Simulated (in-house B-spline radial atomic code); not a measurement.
System: the Cm⁺ ion, configuration [Rn] 5f7 7s2 (high spin). It is put inside a hard spherical wall of varying radius. Level of theory: scalar-relativistic (spin-free one-electron X2C) Hartree-Fock, spin-polarised, average of configuration, Fermi nucleus, hard spherical wall, basis-set limit. Computed with an in-house B-spline radial code. Wanted, and plotted below: the outer orbital energies (spin up), on a scale that is linear within ±10 eV and logarithmic beyond.

The levels rise as the wall closes in: 7s↑ goes from −11.8 eV at 7.03 bohr to 898.3 eV at 1.29 bohr and passes zero between 3.96 and 3.88 bohr. On compression 5f↑ drops below 6p↑ between 2.34 and 1.61 bohr; the level of higher l rises less. The fastest to rise is 7s↑ (by 910.0 eV), the slowest 5f↑ (by 242.8 eV): the wall presses hardest on the most extended orbitals.

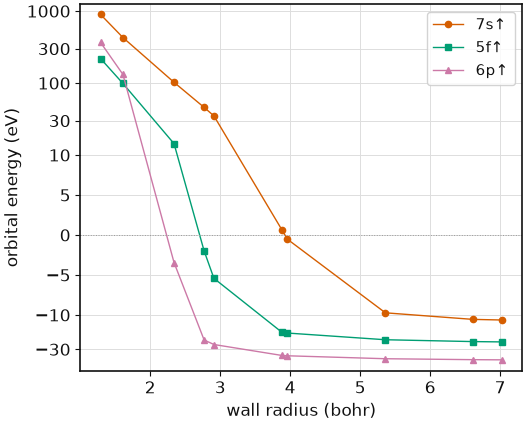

Cost: 10 timed runs behind this took 0.17 to 0.27 s of wall time each (median 0.22 s), on one thread (processor not recorded).
